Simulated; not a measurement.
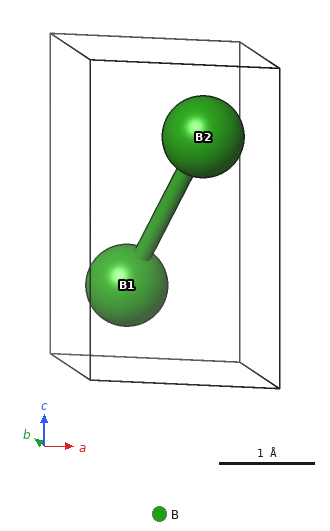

**Figure 1.** The input geometry (ball-and-stick view of the cell of the calculation, seen slightly off an axis; atoms are numbered from 1 in the order of the input). Near neighbours in the crystal (not all of them lie inside the picture): B has 12 B at 2.09 to 2.10 Å.

Geometry relaxation, with input and output: B (part 1 of 3)

The run: geometry relaxation of B (2 atoms in the cell). Method and program: DFT, PBE, PAW with the program's default frozen-core files, scalar-relativistic, no spin polarisation.

The structure was built on a prototype by a generator; it need not be a known phase. The run did not end well. It belongs to a series of runs on one base structure; here: cell relaxed at zero pressure. Figures and captions count atoms from 1; the log counts them from 0 in places.

Input:
```yaml
crystal:
  lattice:
    - [2.1003865828, 0.0, 0.0]
    - [-1.0501932914, 1.8189881384, 0.0]
    - [0.0, 0.0, 3.4026262641]
  atoms:
    - { symbol: B, position: [0.3333333333, 0.6666666667, 0.25] }
    - { symbol: B, position: [0.6666666667, 0.3333333333, 0.75] }
kpoints:
  mp_grid: { grid: [21, 21, 11] }
scf:
  occupations: { method: fermi_dirac, width: 0.1 }
hamiltonian:
  xc: pbe
  pseudopotentials: { kind: paw }
output:
  forces: true
  stress: true
  write_density: true
  write_potential: true
  elf: true
  volumetric_format: npy
relax:
  f_tol: 0.005
  max_steps: 40
  cell: {}
```

Run on 1 thread of Arm Neoverse V1, 24 GiB of memory available, shared host.

Command:
```bash
dft run input.yaml --threads 1 --pin off --max-ram 2048MiB --backend cpu --events-out ev --progress --plain --runs-dir out
```

The program's output:
```
Engine: dft, aarch64-unknown-linux-gnu
Pseudopotentials: kind: paw
Pseudopotential: B, paw, valence charge 3, recommended cutoff 420 eV (normal), B.paw
Functional definition: PBE
  parameter kappa = 0.804
  parameter beta = 0.06672455060314922
  exchange = pbe_x(kappa = kappa, mu = beta*pi^2/3)
  correlation = pbe_c(beta = beta)
Crystal: 2 atoms, lattice volume = 13.000 Å³
Basis set: ecut = 420 eV, 251 PW (Γ), exchange–correlation on 30×30×48 points (8 copies of the dense FFT grid, shifted against one another)
Bands: 7, of which v1, the nominal top of the filled ones, is band 3 counted from 1 (2 counted from 0)
Symmetry: 24 space group operations
Space group: P63/mmc (ITA 194), of the structure as read, at distance tolerance 2.4e-5 Å
k-points: 288 of 4851
Non-local potential: B, projectors of the file, l = 0: 2, l = 1: 2, l = 2: 1
PAW form: soft (Blöchl's): semilocal exchange-correlation on the pseudo side does not see the compensation charge
PAW one-centre angular grid: B, 110 points (default); XC on 64 Gauss nodes
Initial density: superposition of atomic densities (neutral atoms: chi_scale 0, normalization atom), corrected by the library's trained network
Initial wavefunctions: pseudopotential atomic-orbital guess
Functional: x = pbe(κ = 0.804, μ = 0.2195149727645171), c = pbe(β = 0.06672455060314922)
SCF iter   1: F=—  HF=-308.676915 eV  |F-HF|=—  |Δ(HF+E_count)|=         —  Δρ=1.16e-2  dr2=1.16e-2  ethr=1.77e-3  ⟨swp⟩=4.6  Hψ=13833  notcnv=0
preconditioner: auto → none  [metal: Δε(μ)=0.043 eV  Ē_g=13.814 eV  σ=0.100 eV  W_gap=0.11  n_scr=2 (ndim 8)  ℏωp=25.2 eV  f_vac=0.000  D(μ)=0.43/eV (n_scr^D=2)  sad-step TF]
SCF iter   2: F=—  HF=-308.674679 eV  |F-HF|=—  |Δ(HF+E_count)|=   2.24e-3  Δρ=7.02e-3  dr2=4.34e-3  ethr=1.94e-4  ⟨swp⟩=1.0  Hψ=4321  notcnv=0
SCF iter   3: F=—  HF=-308.673339 eV  |F-HF|=—  |Δ(HF+E_count)|=   1.34e-3  Δρ=2.09e-4  dr2=1.31e-6  ethr=7.23e-5  ⟨swp⟩=1.0  Hψ=1990  notcnv=0
SCF iter   4: F=—  HF=-308.673345 eV  |F-HF|=—  |Δ(HF+E_count)|=   5.61e-6  Δρ=3.22e-5  dr2=6.89e-8  ethr=2.18e-8  ⟨swp⟩=2.0  Hψ=2900  notcnv=0
iter 5 did not close the SCF: its close was put off for the readings that it lacked (scf_convergence_deferred on its scf_iter line)
SCF iter   5: F=-308.673345 eV  HF=-308.673345 eV  |F-HF|=9.37e-11  |Δ(HF+E_count)|=   9.89e-9  Δρ=2.02e-6  dr2=3.30e-10  ethr=1.15e-9  ⟨swp⟩=1.9  Hψ=2634  notcnv=0
SCF iter   6: F=-308.673345 eV  HF=-308.673345 eV  |F-HF|=5.12e-13  |Δ(HF+E_count)|=  5.86e-11  Δρ=1.47e-7  dr2=1.05e-12  ethr=5.50e-12  ⟨swp⟩=3.6  Hψ=7541  notcnv=0
SCF 1 converged in 6 iterations: F = -308.673345 eV  dr2 = 1.05e-12
  greatest PAW one-centre occupation: 0.491 electrons in one spin orbital (limit 2), on the B atom at site 1 (counted from 0), in its partial waves of l = 0
relax step   1: F+E_penalty+E_count = -308.67334511 eV  Δ(F+E_penalty+E_count) = +0.000e0 eV  max|allowed force component| = 1.041e-16 eV/Å  Δτ_max = 0.0000 Å  P = -18.021 GPa  Ω = 13.000 Å³  (6 SCF iters, accepted)
Crystal: 2 atoms, lattice volume = 12.446 Å³
Basis set: ecut = 420 eV, 245 PW (Γ), exchange–correlation on 30×30×48 points (8 copies of the dense FFT grid, shifted against one another)
Initial density: handed on by an earlier stage of this run
Initial wavefunctions: those handed on with the density
iter 1 solved again at ethr=1.53e-5 eV; its pass at ethr=3.10e-3 eV (dr2=9.16e-4 eV) is discarded
SCF iter   1: F=—  HF=-308.737361 eV  |F-HF|=—  |Δ(HF+E_count)|=         —  Δρ=3.57e-3  dr2=9.33e-4  ethr=1.53e-5  ⟨swp⟩=1.2  Hψ=17322  notcnv=0
preconditioner: auto → none  [metal: Δε(μ)=0.067 eV  Ē_g=14.342 eV  σ=0.100 eV  W_gap=0.16  n_scr=2 (ndim 8)  ℏωp=25.8 eV  f_vac=0.000  D(μ)=0.41/eV (n_scr^D=2)]
SCF iter   2: F=—  HF=-308.737070 eV  |F-HF|=—  |Δ(HF+E_count)|=   2.91e-4  Δρ=1.60e-3  dr2=1.84e-4  ethr=1.53e-5  ⟨swp⟩=1.0  Hψ=2016  notcnv=0
SCF iter   3: F=—  HF=-308.737002 eV  |F-HF|=—  |Δ(HF+E_count)|=   6.83e-5  Δρ=5.16e-5  dr2=1.06e-7  ethr=3.06e-6  ⟨swp⟩=1.1  Hψ=2099  notcnv=0
iter 4 did not close the SCF: its close was put off for the readings that it lacked (scf_convergence_deferred on its scf_iter line)
SCF iter   4: F=-308.737002 eV  HF=-308.737002 eV  |F-HF|=1.69e-10  |Δ(HF+E_count)|=   1.07e-7  Δρ=3.38e-6  dr2=4.87e-10  ethr=1.77e-9  ⟨swp⟩=2.0  Hψ=2843  notcnv=0
iter 5 did not close the SCF: its close was put off for the readings that it lacked (scf_convergence_deferred on its scf_iter line)
SCF iter   5: F=-308.737002 eV  HF=-308.737002 eV  |F-HF|=1.71e-12  |Δ(HF+E_count)|=  2.93e-10  Δρ=2.84e-7  dr2=3.01e-12  ethr=8.12e-12  ⟨swp⟩=1.7  Hψ=2389  notcnv=0
SCF iter   6: F=-308.737002 eV  HF=-308.737002 eV  |F-HF|=1.14e-13  |Δ(HF+E_count)|=  1.42e-12  Δρ=9.40e-9  dr2=6.77e-15  ethr=1.00e-12  ⟨swp⟩=3.2  Hψ=6744  notcnv=0
SCF 2 converged in 6 iterations: F = -308.737002 eV  dr2 = 6.77e-15
  greatest PAW one-centre occupation: 0.494 electrons in one spin orbital (limit 2), on the B atom at site 1 (counted from 0), in its partial waves of l = 0
relax step   2: F+E_penalty+E_count = -308.73700158 eV  Δ(F+E_penalty+E_count) = -6.366e-2 eV  max|allowed force component| = 1.897e-16 eV/Å  Δτ_max = 0.0000 Å  P = -9.478 GPa  Ω = 12.446 Å³  energy of the carried Pulay correction = +1.038e-3 eV  (6 SCF iters, dr2 threshold 2.00e-7 eV, accepted)
[... from here on the SCF iterations and repeated set-up lines of each step are left out, up to the last step ...]
SCF 3 converged in 6 iterations: F = -308.827553 eV  dr2 = 6.20e-14
relax step   3: F+E_penalty+E_count = -308.82755254 eV  Δ(F+E_penalty+E_count) = -9.055e-2 eV  max|allowed force component| = 1.480e-16 eV/Å  Δτ_max = 0.0000 Å  P = +11.269 GPa  Ω = 11.505 Å³  energy of the carried Pulay correction = +2.942e-3 eV  (6 SCF iters, dr2 threshold 2.00e-7 eV, accepted)
SCF 4 converged in 6 iterations: F = -308.911654 eV  dr2 = 1.47e-13
relax step   4: F+E_penalty+E_count = -308.91165387 eV  Δ(F+E_penalty+E_count) = -8.410e-2 eV  max|allowed force component| = 3.007e-17 eV/Å  Δτ_max = 0.0000 Å  P = +32.249 GPa  Ω = 10.983 Å³  energy of the carried Pulay correction = +4.104e-3 eV  (6 SCF iters, dr2 threshold 2.00e-7 eV, accepted)
SCF 5 converged in 6 iterations: F = -309.041344 eV  dr2 = 5.85e-12
relax step   5: F+E_penalty+E_count = -309.04134381 eV  Δ(F+E_penalty+E_count) = -1.297e-1 eV  max|allowed force component| = 1.550e-16 eV/Å  Δτ_max = 0.0000 Å  P = +28.283 GPa  Ω = 11.255 Å³  energy of the carried Pulay correction = +3.585e-3 eV  (6 SCF iters, dr2 threshold 2.00e-7 eV, accepted)
SCF 6 converged in 6 iterations: F = -309.173505 eV  dr2 = 1.00e-13
relax step   6: F+E_penalty+E_count = -309.17350487 eV  Δ(F+E_penalty+E_count) = -1.322e-1 eV  max|allowed force component| = 5.551e-17 eV/Å  Δτ_max = 0.0000 Å  P = +14.810 GPa  Ω = 11.857 Å³  energy of the carried Pulay correction = +2.410e-3 eV  (6 SCF iters, dr2 threshold 2.00e-7 eV, accepted)
SCF 7 converged in 6 iterations: F = -309.271981 eV  dr2 = 7.23e-13
relax step   7: F+E_penalty+E_count = -309.27198068 eV  Δ(F+E_penalty+E_count) = -9.848e-2 eV  max|allowed force component| = 1.758e-16 eV/Å  Δτ_max = 0.0000 Å  P = +11.340 GPa  Ω = 12.164 Å³  energy of the carried Pulay correction = +1.866e-3 eV  (6 SCF iters, dr2 threshold 2.00e-7 eV, accepted)
SCF 8 converged in 6 iterations: F = -309.349193 eV  dr2 = 1.85e-13
relax step   8: F+E_penalty+E_count = -309.34919344 eV  Δ(F+E_penalty+E_count) = -7.721e-2 eV  max|allowed force component| = 2.082e-17 eV/Å  Δτ_max = 0.0000 Å  P = +8.534 GPa  Ω = 12.456 Å³  energy of the carried Pulay correction = +1.366e-3 eV  (6 SCF iters, dr2 threshold 2.00e-7 eV, accepted)
SCF 9 converged in 6 iterations: F = -309.405441 eV  dr2 = 3.76e-13
relax step   9: F+E_penalty+E_count = -309.40544097 eV  Δ(F+E_penalty+E_count) = -5.625e-2 eV  max|allowed force component| = 1.295e-16 eV/Å  Δτ_max = 0.0000 Å  P = +11.332 GPa  Ω = 12.549 Å³  energy of the carried Pulay correction = +1.258e-3 eV  (6 SCF iters, dr2 threshold 2.00e-7 eV, accepted)
SCF 10 converged in 6 iterations: F = -309.453173 eV  dr2 = 2.47e-14
relax step  10: F+E_penalty+E_count = -309.45317340 eV  Δ(F+E_penalty+E_count) = -4.773e-2 eV  max|allowed force component| = 8.327e-17 eV/Å  Δτ_max = 0.0000 Å  P = -0.649 GPa  Ω = 13.246 Å³  energy of the carried Pulay correction = +3.805e-5 eV  (6 SCF iters, dr2 threshold 2.00e-7 eV, accepted)
SCF 11 converged in 6 iterations: F = -309.512173 eV  dr2 = 3.72e-14
relax step  11: F+E_penalty+E_count = -309.51217313 eV  Δ(F+E_penalty+E_count) = -5.900e-2 eV  max|allowed force component| = 7.286e-17 eV/Å  Δτ_max = 0.0000 Å  P = +0.627 GPa  Ω = 13.336 Å³  energy of the carried Pulay correction = -5.468e-5 eV  (6 SCF iters, dr2 threshold 2.00e-7 eV, accepted)
SCF 12 converged in 6 iterations: F = -309.591101 eV  dr2 = 8.01e-14
relax step  12: F+E_penalty+E_count = -309.59110067 eV  Δ(F+E_penalty+E_count) = -7.893e-2 eV  max|allowed force component| = 6.476e-17 eV/Å  Δτ_max = 0.0000 Å  P = +2.330 GPa  Ω = 13.404 Å³  energy of the carried Pulay correction = -1.056e-4 eV  (6 SCF iters, dr2 threshold 2.00e-7 eV, accepted)
SCF 13 converged in 6 iterations: F = -309.676906 eV  dr2 = 2.74e-13
relax step  13: F+E_penalty+E_count = -309.67690637 eV  Δ(F+E_penalty+E_count) = -8.581e-2 eV  max|allowed force component| = 1.850e-17 eV/Å  Δτ_max = 0.0000 Å  P = +6.802 GPa  Ω = 13.323 Å³  energy of the carried Pulay correction = +1.112e-4 eV  (6 SCF iters, dr2 threshold 2.00e-7 eV, accepted)
SCF 14 converged in 6 iterations: F = -309.728202 eV  dr2 = 7.66e-15
relax step  14: F+E_penalty+E_count = -309.72820175 eV  Δ(F+E_penalty+E_count) = -5.130e-2 eV  max|allowed force component| = 2.313e-18 eV/Å  Δτ_max = 0.0000 Å  P = +7.961 GPa  Ω = 13.479 Å³  energy of the carried Pulay correction = -9.354e-5 eV  (6 SCF iters, dr2 threshold 2.00e-7 eV, accepted)
SCF 15 converged in 6 iterations: F = -309.752053 eV  dr2 = 2.52e-13
relax step  15: F+E_penalty+E_count = -309.75205305 eV  Δ(F+E_penalty+E_count) = -2.385e-2 eV  max|allowed force component| = 6.361e-18 eV/Å  Δτ_max = 0.0000 Å  P = +0.623 GPa  Ω = 14.008 Å³  energy of the carried Pulay correction = -9.329e-4 eV  (6 SCF iters, dr2 threshold 2.00e-7 eV, accepted)
SCF 16 converged in 6 iterations: F = -309.753261 eV  dr2 = 2.38e-14
relax step  16: F+E_penalty+E_count = -309.75326054 eV  Δ(F+E_penalty+E_count) = -1.207e-3 eV  max|allowed force component| = 1.735e-18 eV/Å  Δτ_max = 0.0000 Å  P = +0.376 GPa  Ω = 14.088 Å³  energy of the carried Pulay correction = -1.046e-3 eV  (6 SCF iters, dr2 threshold 2.00e-7 eV, accepted)
SCF 17 converged in 6 iterations: F = -309.753258 eV  dr2 = 1.29e-14
relax step  17: F+E_penalty+E_count = -309.75325841 eV  Δ(F+E_penalty+E_count) = +2.126e-6 eV  max|allowed force component| = 1.373e-18 eV/Å  Δτ_max = 0.0000 Å  P = -0.014 GPa  Ω = 14.105 Å³  energy of the carried Pulay correction = -1.075e-3 eV  (6 SCF iters, dr2 threshold 2.00e-7 eV, accepted)
SCF 18 converged in 6 iterations: F = -310.101374 eV  dr2 = 9.79e-14
relax step  18: F+E_penalty+E_count = -310.10137441 eV  Δ(F+E_penalty+E_count) = -3.481e-1 eV  max|allowed force component| = 8.674e-19 eV/Å  Δτ_max = 0.0000 Å  P = +8.619 GPa  Ω = 14.105 Å³  stress off target by 3.13e1 GPa  SCF on the basis re-selected at this cell (its energy is not comparable with the rows above)  (6 SCF iters)
SCF 19 converged in 6 iterations: F = -310.175504 eV  dr2 = 1.85e-13
relax step  19: F+E_penalty+E_count = -310.17550449 eV  Δ(F+E_penalty+E_count) = -7.413e-2 eV  max|allowed force component| = 0.000e0 eV/Å  Δτ_max = 0.0000 Å  P = +6.876 GPa  Ω = 14.497 Å³  energy of the carried Pulay correction = -1.140e-3 eV  (6 SCF iters, dr2 threshold 2.00e-7 eV, accepted)
SCF 20 converged in 6 iterations: F = -310.230545 eV  dr2 = 4.56e-13
relax step  20: F+E_penalty+E_count = -310.23054513 eV  Δ(F+E_penalty+E_count) = -5.504e-2 eV  max|allowed force component| = 3.614e-20 eV/Å  Δτ_max = 0.0000 Å  P = +4.936 GPa  Ω = 14.926 Å³  energy of the carried Pulay correction = -2.638e-3 eV  (6 SCF iters, dr2 threshold 2.00e-7 eV, accepted)
SCF 21 converged in 6 iterations: F = -310.271883 eV  dr2 = 8.60e-13
relax step  21: F+E_penalty+E_count = -310.27188282 eV  Δ(F+E_penalty+E_count) = -4.134e-2 eV  max|allowed force component| = 2.891e-19 eV/Å  Δτ_max = 0.0000 Å  P = +3.610 GPa  Ω = 15.348 Å³  energy of the carried Pulay correction = -4.380e-3 eV  (6 SCF iters, dr2 threshold 2.00e-7 eV, accepted)
SCF 22 converged in 6 iterations: F = -310.303410 eV  dr2 = 4.89e-13
relax step  22: F+E_penalty+E_count = -310.30341024 eV  Δ(F+E_penalty+E_count) = -3.153e-2 eV  max|allowed force component| = 2.168e-19 eV/Å  Δτ_max = 0.0000 Å  P = +2.895 GPa  Ω = 15.754 Å³  energy of the carried Pulay correction = -6.336e-3 eV  (6 SCF iters, dr2 threshold 2.00e-7 eV, accepted)
SCF 23 converged in 6 iterations: F = -310.325378 eV  dr2 = 2.53e-13
relax step  23: F+E_penalty+E_count = -310.32537829 eV  Δ(F+E_penalty+E_count) = -2.197e-2 eV  max|allowed force component| = 2.168e-19 eV/Å  Δτ_max = 0.0000 Å  P = +2.091 GPa  Ω = 16.181 Å³  energy of the carried Pulay correction = -8.724e-3 eV  (6 SCF iters, dr2 threshold 2.00e-7 eV, accepted)
SCF 24 converged in 6 iterations: F = -310.338831 eV  dr2 = 3.41e-13
relax step  24: F+E_penalty+E_count = -310.33883087 eV  Δ(F+E_penalty+E_count) = -1.345e-2 eV  max|allowed force component| = 5.421e-20 eV/Å  Δτ_max = 0.0000 Å  P = +1.058 GPa  Ω = 16.621 Å³  energy of the carried Pulay correction = -1.131e-2 eV  (6 SCF iters, dr2 threshold 2.00e-7 eV, accepted)
SCF 25 converged in 6 iterations: F = -310.345521 eV  dr2 = 3.38e-13
relax step  25: F+E_penalty+E_count = -310.34552055 eV  Δ(F+E_penalty+E_count) = -6.690e-3 eV  max|allowed force component| = 7.228e-20 eV/Å  Δτ_max = 0.0000 Å  P = +0.553 GPa  Ω = 17.038 Å³  energy of the carried Pulay correction = -1.363e-2 eV  (6 SCF iters, dr2 threshold 2.00e-7 eV, accepted)
SCF 26 converged in 6 iterations: F = -310.345630 eV  dr2 = 5.82e-13
```

Run time: the run behind this (2 atoms in its input) lasted 92 s of wall time on one thread of Arm Neoverse V1. The machine was shared with other jobs. The program was a development build.
